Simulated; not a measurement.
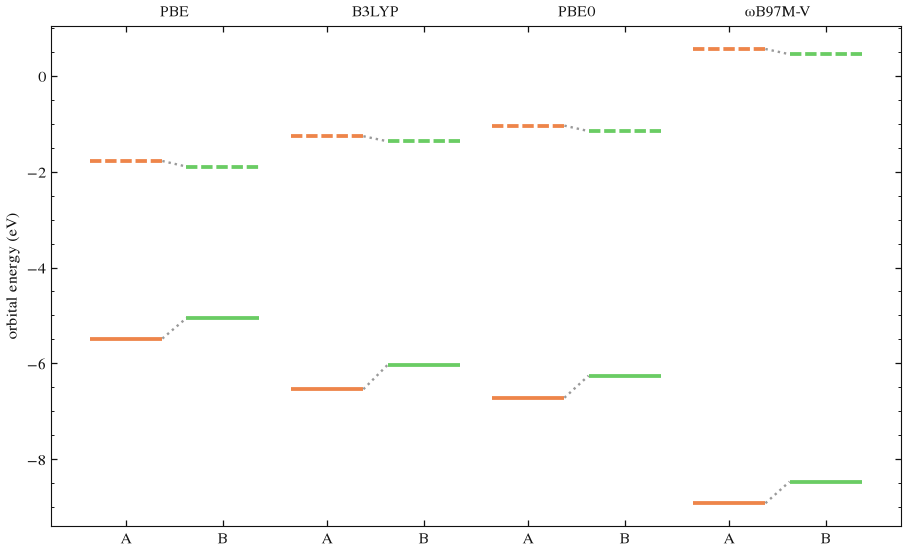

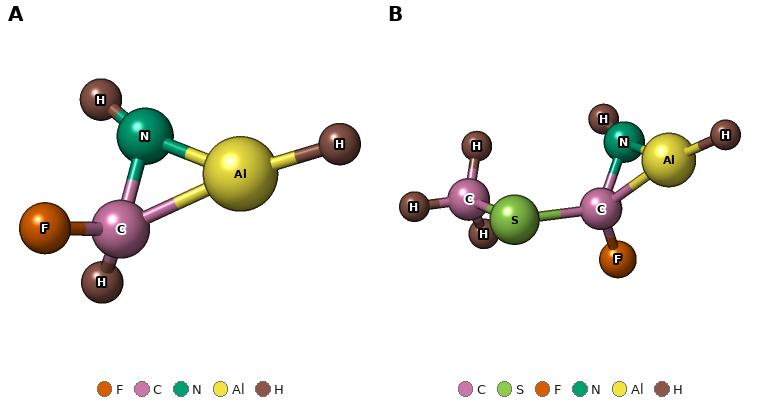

One change: A, CH₃AlFN (SMILES F[C@H]1[NH][AlH]1), becomes B, C₂H₅AlFNS (SMILES CS[C@@]1(F)[NH][AlH]1). H on C is replaced by CH₃S (bound through S). HOMO (solid) and LUMO (dashed) computed in def2-TZVPP at PBE0-D4/def2-TZVP geometries, both minima by their frequencies, gas phase. Empty levels above zero depend strongly on the basis.

What does the change do to HOMO and LUMO?

PBE: the HOMO rises by 0.43 eV, the LUMO falls by 0.12 eV, and the separation goes from 3.70 to 3.16 eV. B3LYP: the HOMO rises by 0.51 eV, the LUMO falls by 0.11 eV, and the separation goes from 5.28 to 4.67 eV. PBE0: the HOMO rises by 0.46 eV, the LUMO falls by 0.11 eV, and the separation goes from 5.68 to 5.10 eV. ωB97M-V: the HOMO rises by 0.45 eV, the LUMO falls by 0.11 eV, and the separation goes from 9.48 to 8.92 eV.

Do the functionals agree on the effect?

They agree on the direction for both levels; the HOMO shift lies between 0.43 and 0.51 eV and the LUMO shift between −0.12 and −0.11 eV, while the separations themselves differ by up to 5.8 eV between functionals.

Caveats: one conformer of each flexible molecule.
